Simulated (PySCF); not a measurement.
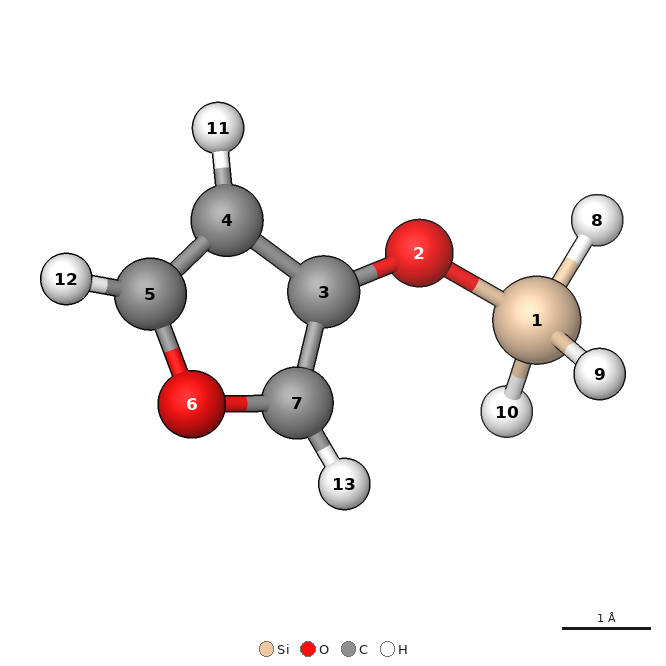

Atoms carry their numbers in the input. Geometry: an end point of a reaction path computed with GFN2-xTB.

List the bonds and their lengths.

```
   bond  length (Å)     order
 Si1–O2       1.627    single
 Si1–H8       1.453    single
 Si1–H9       1.464    single
Si1–H10       1.464    single
  O2–C3       1.340    single
  C3–C4       1.424  aromatic
  C3–C7       1.365  aromatic
  C4–C5       1.359  aromatic
 C4–H11       1.070    single
  C5–O6       1.340  aromatic
 C5–H12       1.072    single
  O6–C7       1.348  aromatic
 C7–H13       1.071    single
```

The PBE0/pcSseg-1 NMR shielding run behind this (13 atoms in its input) took 29 s of wall time on one thread of Arm Neoverse N1, with a peak memory of 0.8 GiB. The host was shared with other jobs, which can slow a run.
